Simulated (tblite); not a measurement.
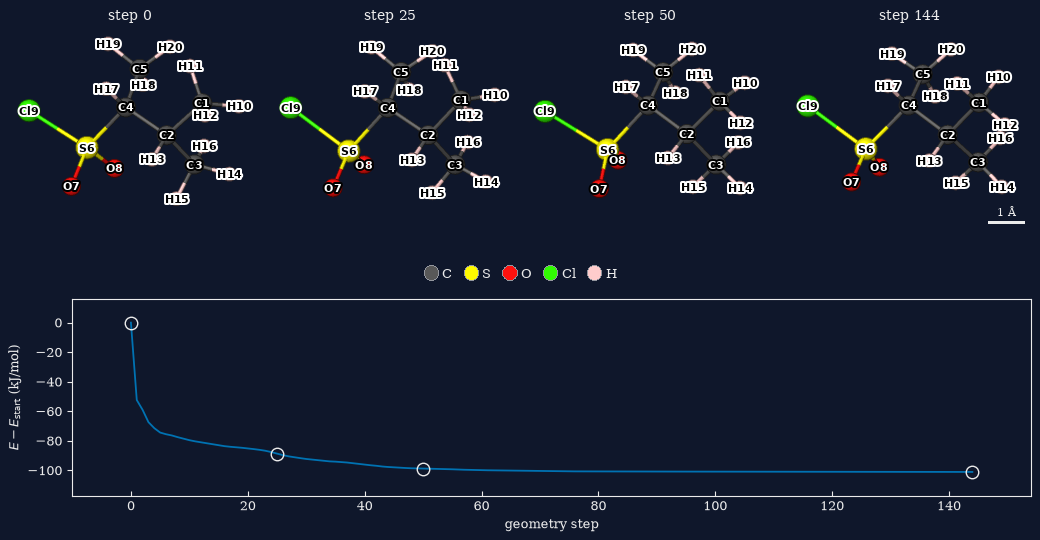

Frames of a relaxation of C₅H₁₁ClO₂S, marked on the history of the run. The picture is a ball-and-stick view, seen at a tilt.

Theory: GFN2-xTB geometry optimisation, gas phase (tblite 0.8.0). 

Describe the path.

The largest move after the best rigid fit is that of H11, 1.09 Å. Largest moves by element: H 1.09 Å, Cl 0.56 Å, O 0.43 Å, C 0.30 Å, S 0.10 Å. Near-neighbour distances that change, for instance: S6–O7 1.511 → 1.428 Å, S6–O8 1.496 → 1.428 Å, C4–S6 1.770 → 1.822 Å, C3–H14 1.134 → 1.087 Å. Among the angles between lasting bonds that change: C4–S6–Cl9 110.0° → 100.8°, O7–S6–O8 110.8° → 118.3°, S6–C4–H17 110.0° → 103.3°. Groups turn about C1–C2 by about 55°, C2–C3 by about 25°. After 144 geometry steps the energy has fallen by 101.1 kJ/mol. From step 0 to 25: Cl9 moves most (0.46 Å), energy −88.7 kJ/mol. From step 25 to 50: H11 moves most (0.54 Å), energy −10.1 kJ/mol. From step 50 to 144: O7 moves most (0.36 Å), energy −2.30 kJ/mol.

```json
{"step": "0", "E − E(0), kJ/mol": "0.00"}
{"step": "1", "E − E(0), kJ/mol": "-52.38"}
{"step": "2", "E − E(0), kJ/mol": "-59.06"}
{"step": "3", "E − E(0), kJ/mol": "-67.37"}
{"step": "4", "E − E(0), kJ/mol": "-71.43"}
{"step": "5", "E − E(0), kJ/mol": "-74.40"}
{"step": "6", "E − E(0), kJ/mol": "-75.53"}
{"step": "7", "E − E(0), kJ/mol": "-76.36"}
{"step": "8", "E − E(0), kJ/mol": "-77.52"}
{"step": "9", "E − E(0), kJ/mol": "-78.53"}
{"step": "10", "E − E(0), kJ/mol": "-79.56"}
{"step": "17", "E − E(0), kJ/mol": "-84.03"}
{"step": "24", "E − E(0), kJ/mol": "-87.60"}
{"step": "31", "E − E(0), kJ/mol": "-92.69"}
{"step": "38", "E − E(0), kJ/mol": "-95.16"}
{"step": "45", "E − E(0), kJ/mol": "-97.95"}
{"step": "52", "E − E(0), kJ/mol": "-98.91"}
{"step": "59", "E − E(0), kJ/mol": "-99.77"}
{"step": "66", "E − E(0), kJ/mol": "-100.19"}
{"step": "73", "E − E(0), kJ/mol": "-100.61"}
{"step": "81", "E − E(0), kJ/mol": "-100.75"}
{"step": "88", "E − E(0), kJ/mol": "-100.80"}
{"step": "95", "E − E(0), kJ/mol": "-100.83"}
{"step": "102", "E − E(0), kJ/mol": "-100.87"}
{"step": "109", "E − E(0), kJ/mol": "-100.93"}
{"step": "116", "E − E(0), kJ/mol": "-100.97"}
{"step": "123", "E − E(0), kJ/mol": "-100.99"}
{"step": "130", "E − E(0), kJ/mol": "-101.01"}
{"step": "137", "E − E(0), kJ/mol": "-101.03"}
{"step": "144", "E − E(0), kJ/mol": "-101.07"}
```

Timing: the GFN2-xTB geometry optimisation behind this (20 atoms in its input) took 1.1 s (wall time) on one thread of Arm Neoverse V2, with a peak memory of 0.18 GiB. The host was shared with other jobs, which can slow a run.
